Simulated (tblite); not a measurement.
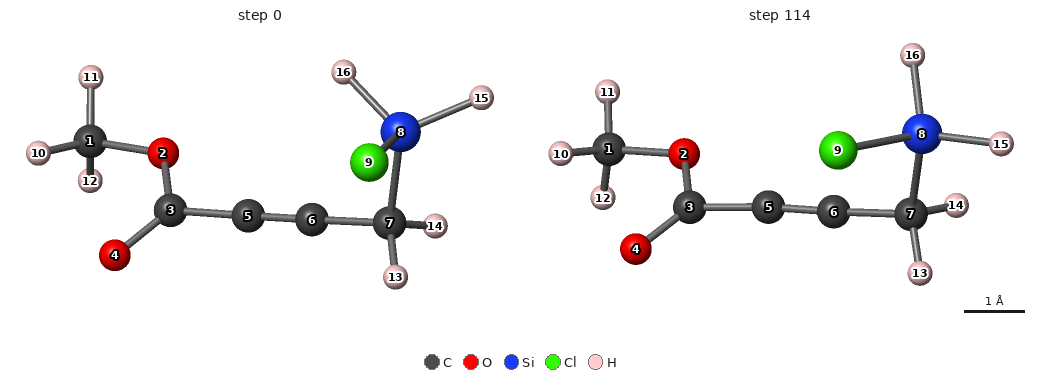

The structure of C5H7ClO2Si before (left) and after (right) a relaxation, at one scale.

A ball-and-stick model, seen from a free direction.

All numbers below come from GFN2-xTB geometry optimisation, gas phase (tblite 0.8.0). 

Q: Summarise the run.

A: The atom that moves furthest after the best rigid fit is H15 (1.07 Å). Largest moves by element: H 1.07 Å, Cl 0.99 Å, C 0.25 Å, O 0.11 Å, Si 0.10 Å. Near-neighbour distances that change, for instance: Si8–Cl9 2.077 → 2.006 Å, C3–O4 1.258 → 1.205 Å, C7–Si8 1.878 → 1.923 Å, C6–C7 1.473 → 1.433 Å. Among the angles between lasting bonds that change: C1–O2–C3 122.4° → 116.1°, C7–Si8–H15 112.5° → 106.9°, O4–C3–C5 119.6° → 124.7°. Among other motions, groups turn about C7–Si8 by about 40°. Over 114 geometry steps the energy falls by 10.3 kcal/mol. The run took 1.7 s on 1 thread of Arm Neoverse N1 (shared host).
